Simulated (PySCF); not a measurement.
# C₁₂H₃₂Si₃: NMR shifts, electronic excitations, part 2 of 2

PySCF 2.14.0. Atoms count from 0.

### 5 NMR shifts: GIAO PBE0/pcSseg-1 in chloroform

Job settings and geometry (Å):

```
{"job": {"kind": "nmr", "xc": "PBE0", "basis": "pcSseg-1", "pop": false, "solvent": "chloroform"}, "charge": 0, "multiplicity": 1}
C      4.050567    -0.025409     2.204206
Si     3.979099     0.580211     0.421145
C      4.449458     2.403926     0.353238
C      5.182223    -0.420478    -0.629291
C      2.223906     0.360447    -0.249183
C      1.709569    -1.085917    -0.230044
Si    -0.027768    -1.317882    -0.942585
C     -0.046469    -0.755381    -2.741808
C     -0.502617    -3.139560    -0.846475
C     -1.262947    -0.287024     0.053347
C     -2.718116    -0.396787    -0.423520
Si    -3.955178     0.627307     0.576383
C     -3.466971     2.446652     0.510763
C     -5.679030     0.410249    -0.154032
C     -3.954022     0.042294     2.368014
H      3.340082     0.527575     2.839396
H      3.800388    -1.095911     2.271498
H      5.057539     0.109940     2.629853
H      3.745895     3.018245     0.937473
H      5.458962     2.569163     0.762365
H      4.442328     2.778190    -0.682956
H      6.217757    -0.292027    -0.276014
H      4.948193    -1.496060    -0.590707
H      5.145132    -0.104341    -1.684084
H      1.552487     1.017496     0.332833
H      2.204415     0.762704    -1.278557
H      1.710991    -1.482447     0.801486
H      2.393612    -1.744936    -0.795623
H      0.692526    -1.314624    -3.337561
H      0.193563     0.316341    -2.826479
H     -1.034814    -0.914567    -3.200798
H     -1.500531    -3.316404    -1.277770
H     -0.519875    -3.490204     0.197917
H      0.215206    -3.765722    -1.399857
H     -1.179621    -0.591028     1.112922
H     -0.929742     0.765840     0.023673
H     -2.800319    -0.089301    -1.481964
H     -3.053964    -1.449536    -0.399264
H     -2.464986     2.607645     0.938681
H     -4.176888     3.067622     1.079940
H     -3.454025     2.816440    -0.527091
H     -6.424827     0.995073     0.407791
H     -5.711575     0.744231    -1.203339
H     -5.991832    -0.645807    -0.127173
H     -4.219016    -1.024983     2.435920
H     -4.682249     0.608595     2.970096
H     -2.963742     0.173815     2.832001
```

Method: GIAO PBE0/pcSseg-1 NMR shielding, non-relativistic, IEF-PCM chloroform.

What it wrote:

```text
start: PBE on a coarse grid of 35724 points
cycle   1  E = -1343.3196355200  dE =  3.451e-01  |g| = 1.337e+00  |ddm| = 6.068e+00
cycle   2  E = -1342.6937744196  dE =  6.259e-01  |g| = 1.985e+00  |ddm| = 3.139e+00
cycle   3  E = -1343.7903427750  dE = -1.097e+00  |g| = 8.708e-02  |ddm| = 2.092e+00
cycle   4  E = -1343.7915715439  dE = -1.229e-03  |g| = 5.761e-02  |ddm| = 1.714e-01
cycle   5  E = -1343.7924089407  dE = -8.374e-04  |g| = 1.304e-02  |ddm| = 7.030e-02
cycle   6  E = -1343.7924523670  dE = -4.343e-05  |g| = 2.456e-03  |ddm| = 1.602e-02
final grid: 306899 points
cycle   7  E = -1344.0964830109  dE = -9.508e-03  |g| = 3.786e-02  |ddm| = 2.932e-01
cycle   8  E = -1344.0964502411  dE =  3.277e-05  |g| = 3.917e-02  |ddm| = 7.706e-02
cycle   9  E = -1344.0968440935  dE = -3.939e-04  |g| = 2.103e-03  |ddm| = 3.480e-02
cycle  10  E = -1344.0968470609  dE = -2.967e-06  |g| = 1.176e-03  |ddm| = 3.833e-03
cycle  11  E = -1344.0968483997  dE = -1.339e-06  |g| = 2.528e-04  |ddm| = 1.342e-03
cycle  12  E = -1344.0968458707  dE =  2.529e-06  |g| = 5.831e-05  |ddm| = 3.089e-04
converged SCF energy = -1344.0968458707

GIAO shielding tensors (ppm)
atom      isotropic    diamagn.    paramagn.     s11        s22        s33       span
  0 C      188.457     256.563     -68.105    183.234    187.480    194.658     11.424
  1 Si     349.159     883.983    -534.825    342.615    347.484    357.377     14.762
  2 C      185.929     255.313     -69.384    182.432    183.841    191.515      9.082
  3 C      188.475     254.521     -66.046    182.938    187.361    195.125     12.187
  4 C      174.450     260.189     -85.739    167.869    173.734    181.747     13.878
  5 C      174.900     263.319     -88.419    168.225    173.927    182.549     14.323
  6 Si     346.538     888.247    -541.709    340.784    343.296    355.536     14.752
  7 C      191.576     259.813     -68.237    185.460    193.446    195.822     10.362
  8 C      188.975     258.743     -69.768    184.232    187.654    195.039     10.807
  9 C      178.051     266.368     -88.317    169.482    180.842    183.829     14.347
 10 C      174.873     256.200     -81.327    167.666    174.538    182.414     14.748
 11 Si     348.965     883.018    -534.053    342.162    347.283    357.449     15.287
 12 C      188.445     257.133     -68.688    183.742    187.000    194.593     10.851
 13 C      185.862     252.672     -66.810    182.436    183.392    191.756      9.320
 14 C      188.393     256.168     -67.775    183.226    187.176    194.776     11.550
 15 H       31.451      35.592      -4.141     27.057     29.246     38.049     10.992
 16 H       31.031      34.710      -3.680     26.253     30.264     36.574     10.321
 17 H       31.344      27.593       3.752     26.712     28.307     39.014     12.302
 18 H       31.309      34.234      -2.925     26.701     29.556     37.670     10.969
 19 H       31.228      26.360       4.868     26.542     28.293     38.848     12.306
 20 H       31.299      31.881      -0.582     27.013     29.140     37.744     10.731
 21 H       31.336      25.769       5.568     26.711     28.318     38.980     12.270
 22 H       31.026      33.075      -2.049     26.014     30.388     36.676     10.663
 23 H       31.458      31.643      -0.185     27.120     29.079     38.175     11.055
 24 H       31.080      42.249     -11.169     24.276     32.978     35.986     11.710
 25 H       31.058      39.935      -8.877     25.072     33.089     35.013      9.941
 26 H       31.047      41.553     -10.506     25.264     32.732     35.145      9.881
 27 H       31.024      39.260      -8.237     24.477     32.626     35.968     11.492
 28 H       31.519      33.718      -2.200     27.058     28.575     38.923     11.865
 29 H       31.200      37.835      -6.635     27.235     29.377     36.987      9.752
 30 H       31.110      34.588      -3.478     25.845     29.871     37.615     11.770
 31 H       31.018      33.772      -2.755     25.790     29.820     37.443     11.652
 32 H       31.484      35.391      -3.907     27.724     28.686     38.041     10.316
 33 H       31.388      32.543      -1.155     26.663     28.929     38.573     11.910
 34 H       31.229      43.338     -12.109     24.788     33.474     35.426     10.637
 35 H       30.779      44.480     -13.701     23.415     33.436     35.487     12.072
 36 H       31.107      37.534      -6.427     24.746     33.081     35.494     10.748
 37 H       31.025      36.667      -5.642     24.640     32.921     35.515     10.875
 38 H       31.006      37.967      -6.961     25.792     30.262     36.964     11.172
 39 H       31.332      29.068       2.263     26.774     28.331     38.890     12.116
 40 H       31.434      33.811      -2.377     27.497     28.785     38.021     10.525
 41 H       31.217      24.992       6.225     26.518     28.376     38.757     12.239
 42 H       31.291      29.656       1.635     26.739     29.324     37.810     11.070
 43 H       31.286      28.635       2.650     26.759     29.224     37.874     11.116
 44 H       31.444      31.990      -0.546     27.324     28.814     38.193     10.869
 45 H       31.331      28.195       3.137     26.836     28.257     38.901     12.065
 46 H       31.018      37.102      -6.084     25.834     30.424     36.797     10.963
```

It took 29 s on 4 threads of Arm Neoverse V2, shared host; peak memory 2.4 GiB.

### 6 Electronic excitations: TDDFT CAM-B3LYP/def2-SVPD

Settings changed since step 5:

```diff
@@ -1,2 +1,2 @@
-{"job": {"kind": "nmr", "xc": "PBE0", "basis": "pcSseg-1", "pop": false, "solvent": "chloroform"}, "charge": 0, "multiplicity": 1}
+{"job": {"kind": "uv", "xc": "CAM-B3LYP", "grid": 1, "kgrid": 1, "vcut": null, "nstates": 8, "ntriplets": 3, "tda": false, "delta": ["ip_vertical", "ea_vertical"], "pop": false, "basis": "def2-SVPD"}, "charge": 0, "multiplicity": 1}
 C      4.050567    -0.025409     2.204206
```

With the program's defaults for keys left out, this is: TDDFT CAM-B3LYP/def2-SVPD, vertical, gas phase, core orbitals frozen in the response.

What it wrote:

```text
start: PBE on a coarse grid of 35724 points
cycle   1  E = -1342.7112263975  dE =  2.338e-01  |g| = 1.282e+00  |ddm| = 1.353e+01
cycle   2  E = -1342.0517521337  dE =  6.595e-01  |g| = 1.966e+00  |ddm| = 5.717e+00
cycle   3  E = -1343.1607101527  dE = -1.109e+00  |g| = 1.145e-01  |ddm| = 3.921e+00
cycle   4  E = -1343.1633771428  dE = -2.667e-03  |g| = 6.914e-02  |ddm| = 4.448e-01
cycle   5  E = -1343.1646491898  dE = -1.272e-03  |g| = 1.883e-02  |ddm| = 1.396e-01
cycle   6  E = -1343.1647435718  dE = -9.438e-05  |g| = 3.304e-03  |ddm| = 4.650e-02
final grid: 146897 points
cycle   7  E = -1344.2626515657  dE = -1.242e-02  |g| = 3.244e-02  |ddm| = 1.637e+00
cycle   8  E = -1344.2631014560  dE = -4.499e-04  |g| = 1.389e-02  |ddm| = 2.591e-01
cycle   9  E = -1344.2631632907  dE = -6.183e-05  |g| = 5.561e-03  |ddm| = 5.340e-02
cycle  10  E = -1344.2631732709  dE = -9.980e-06  |g| = 1.545e-03  |ddm| = 2.843e-02
cycle  11  E = -1344.2631765488  dE = -3.278e-06  |g| = 1.759e-04  |ddm| = 5.058e-03
cycle  12  E = -1344.2631750821  dE =  1.467e-06  |g| = 8.439e-05  |ddm| = 6.006e-03
converged SCF energy = -1344.2631750821
Vertical ionisation energy (delta-SCF) = 8.6799 eV   <S^2> = 0.756

Static polarisability (au): isotropic 222.819, principal 202.802 214.699 250.956

Singlet excitations
state   eV       nm        f      main configurations
  1   6.7599    183.4   0.00029   H->L 0.82
  2   7.0099    176.9   0.00073   H-1->L 0.52, H->L+1 0.35
  3   7.3866    167.9   0.02355   H->L+2 0.69
  4   7.4648    166.1   0.02647   H->L+3 0.59
  5   7.6470    162.1   0.03414   H->L+3 0.22, H-1->L+1 0.10, H-1->L+2 0.10
  6   7.6856    161.3   0.01824   H-1->L+2 0.28, H->L+1 0.20, H-1->L 0.09
  7   7.7786    159.4   0.00409   H-1->L+3 0.37, H->L+6 0.09, H->L+1 0.08
  8   7.8476    158.0   0.00821   H-1->L+2 0.22, H->L+4 0.14, H->L+5 0.13

Triplet excitations (Tamm-Dancoff, eV): 6.6615 6.8891 7.2668
```

Wall time 4 min (4 threads of Arm Neoverse V2, shared host); peak memory 3.3 GiB.

Frontier orbitals and where they lie:

| orbital | eV | atoms |
| --- | --- | --- |
| HOMO−4 | -9.70 | C14 26 %, Si11 15 %, C13 10 % |
| HOMO−3 | -9.70 | C12 18 %, C3 13 %, C0 11 % |
| HOMO−2 | -9.64 | C7 16 %, C8 15 %, Si6 12 % |
| HOMO−1 | -8.71 | C4 12 %, C9 12 %, Si6 11 % |
| HOMO | -8.28 | C5 16 %, C10 13 %, Si6 12 % |
| LUMO | 0.90 | Si6 7 %, Si11 7 %, Si1 6 % |
| LUMO+1 | 1.21 | Si11 9 %, Si1 8 %, C13 6 % |
| LUMO+2 | 1.50 | C8 10 %, C12 6 %, H33 6 % |
| LUMO+3 | 1.67 | C7 11 %, H34 7 %, C14 6 % |

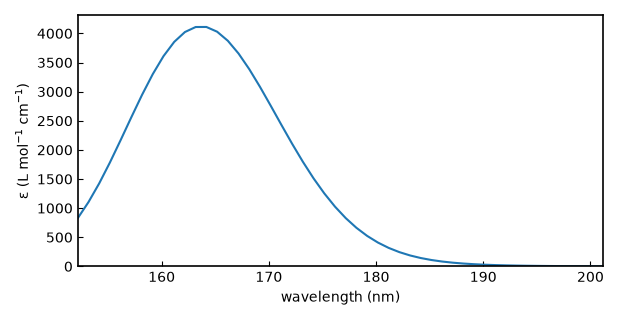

Absorption spectrum: each of the 8 states is a Gaussian band of 0.4 eV half-width at 1/e. Beyond the last state computed it falls off for lack of states.

Ground-state properties from the same run:

| property | computed |
| --- | --- |
| dipole moment (D) | 0.01 |
| polarisability (Å³) | 33.02 |
| HOMO–LUMO gap (eV) | 9.17 |
| −ε(HOMO) (eV) | 8.28 |

### 7 Electronic excitations: TDA PBE0/def2-TZVP

Settings changed since step 6:

```diff
@@ -1,2 +1,2 @@
-{"job": {"kind": "uv", "xc": "CAM-B3LYP", "grid": 1, "kgrid": 1, "vcut": null, "nstates": 8, "ntriplets": 3, "tda": false, "delta": ["ip_vertical", "ea_vertical"], "pop": false, "basis": "def2-SVPD"}, "charge": 0, "multiplicity": 1}
+{"job": {"kind": "uv", "xc": "PBE0", "grid": 1, "kgrid": 1, "vcut": 2.5, "nstates": 6, "ntriplets": 3, "tda": true, "delta": [], "pop": false, "basis": "def2-TZVP"}, "charge": 0, "multiplicity": 1}
 C      4.050567    -0.025409     2.204206
```

With the program's defaults for keys left out, this is: TDA PBE0/def2-TZVP, vertical, gas phase, core orbitals frozen in the response, virtual orbitals cut by energy.

What it wrote:

```text
start: PBE on a coarse grid of 35724 points
cycle   1  E = -1343.7349206630  dE =  3.204e-01  |g| = 1.393e+00  |ddm| = 4.857e+00
cycle   2  E = -1342.9855528111  dE =  7.494e-01  |g| = 2.128e+00  |ddm| = 3.713e+00
cycle   3  E = -1344.2330971462  dE = -1.248e+00  |g| = 1.304e-01  |ddm| = 2.798e+00
cycle   4  E = -1344.2357686134  dE = -2.671e-03  |g| = 9.136e-02  |ddm| = 2.527e-01
cycle   5  E = -1344.2379196907  dE = -2.151e-03  |g| = 2.144e-02  |ddm| = 9.456e-02
cycle   6  E = -1344.2380365520  dE = -1.169e-04  |g| = 3.844e-03  |ddm| = 2.072e-02
final grid: 146897 points
cycle   7  E = -1344.3887480454  dE = -1.133e-02  |g| = 4.006e-02  |ddm| = 3.638e-01
cycle   8  E = -1344.3887232080  dE =  2.484e-05  |g| = 3.936e-02  |ddm| = 7.373e-02
cycle   9  E = -1344.3891017563  dE = -3.785e-04  |g| = 3.552e-03  |ddm| = 3.294e-02
cycle  10  E = -1344.3891055827  dE = -3.826e-06  |g| = 1.184e-03  |ddm| = 4.827e-03
cycle  11  E = -1344.3891062377  dE = -6.550e-07  |g| = 4.735e-04  |ddm| = 1.247e-03
cycle  12  E = -1344.3891058515  dE =  3.863e-07  |g| = 6.205e-05  |ddm| = 4.313e-04
converged SCF energy = -1344.3891058515

Static polarisability (au): isotropic 222.851, principal 201.136 213.986 253.432

Singlet excitations
state   eV       nm        f      main configurations
  1   6.5505    189.3   0.00008   H->L 0.94
  2   6.8373    181.3   0.00150   H->L+1 0.51, H-1->L 0.46
  3   7.1423    173.6   0.01860   H-1->L 0.39, H->L+1 0.33, H->L+2 0.21
  4   7.2246    171.6   0.03790   H->L+2 0.71, H-1->L 0.10, H->L+1 0.10
  5   7.3431    168.8   0.02516   H->L+3 0.69, H->L+4 0.15, H-1->L+1 0.09
  6   7.3891    167.8   0.00714   H-1->L+1 0.55, H->L+3 0.21, H->L+4 0.17

Triplet excitations (Tamm-Dancoff, eV): 6.4436 6.6950 7.0318
```

It took 72 s on 4 threads of Arm Neoverse V2, shared host; peak memory 2.8 GiB.

### 8 What came out

The summary covers parts 1 to 2.

| quantity | value |
| --- | --- |
| point group | C1 |
| rotational constants (main isotopes) | 0.61, 0.16, 0.14 GHz |
| ¹³C shifts against TMS (PBE0/pcSseg-2, means over atoms taken as alike) | 11.2, 9.3, -2.6, -5.5 ppm |
| ¹H shifts against TMS (PBE0/pcSseg-2, means over atoms taken as alike) | 0.40, 0.35, -0.03, -0.05 ppm |
| ²⁹Si shifts against TMS (PBE0/pcSseg-2, means over atoms taken as alike) | 5.0, 2.6 ppm |
| lowest singlet (CAM-B3LYP/def2-SVPD) | 6.76 eV (183 nm), f = 0.000 |
| brightest single state of those computed | state 5, 7.65 eV, f = 0.034 |
| lowest triplet | 6.66 eV |

**Reading.** Relaxing lowered the energy by 0.243 eV in 4 steps; the close pair that moved most is Si6–C7, from 1.911 to 1.885 Å. No frequency check was run at this level, so the end point may be a saddle. The lowest singlet, at 6.76 eV, is HOMO→LUMO 0.82 and is dark; of the 8 states computed, the strongest absorption comes from state 5 at 7.65 eV. The lowest triplet lies 0.10 eV below the lowest singlet (triplets in Tamm-Dancoff, singlets in full TDDFT).
